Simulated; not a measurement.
# Band structure of In₂Se₂ bilayer

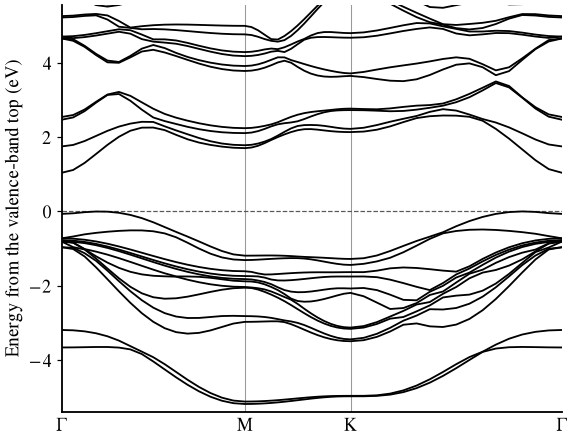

In₂Se₂ bilayer, a = 4.031 Å in the plane. These bands were computed with PBE (a plane-wave cutoff of 420 eV and 12 × 12 × 1 k-points). Zero is the top of the valence band.

On the lines shown, the highest filled state is between Γ and K (about 19 % of the way from Γ), the lowest empty one at Γ. The gap between them is 1.04 eV and indirect; the smallest vertical gap is 1.11 eV, at Γ. Another maximum, between Γ and M (about 19 % of the way from Γ), lies only 2 meV lower. The top valence bands (12 of them) reach down to −5.2 eV. Gaps from PBE tend to fall short of measured ones, often by a third or more. Spin–orbit coupling is left out.

| point | highest filled (eV) | lowest empty (eV) | difference (eV) |
| --- | --- | --- | --- |
| Γ | −0.07 | 1.04 | 1.11 |
| M | −1.19 | 1.70 | 2.89 |
| K | −1.28 | 2.14 | 3.42 |

Cost of the run (SCF, bands and DOS, PBE-D3(BJ), InSe, 8 atoms, k-mesh 12×12×1, cutoff 420 eV): 60 s of wall time on 4 threads of Intel Xeon at 2.50GHz (Skylake/Cascade Lake), shared host.
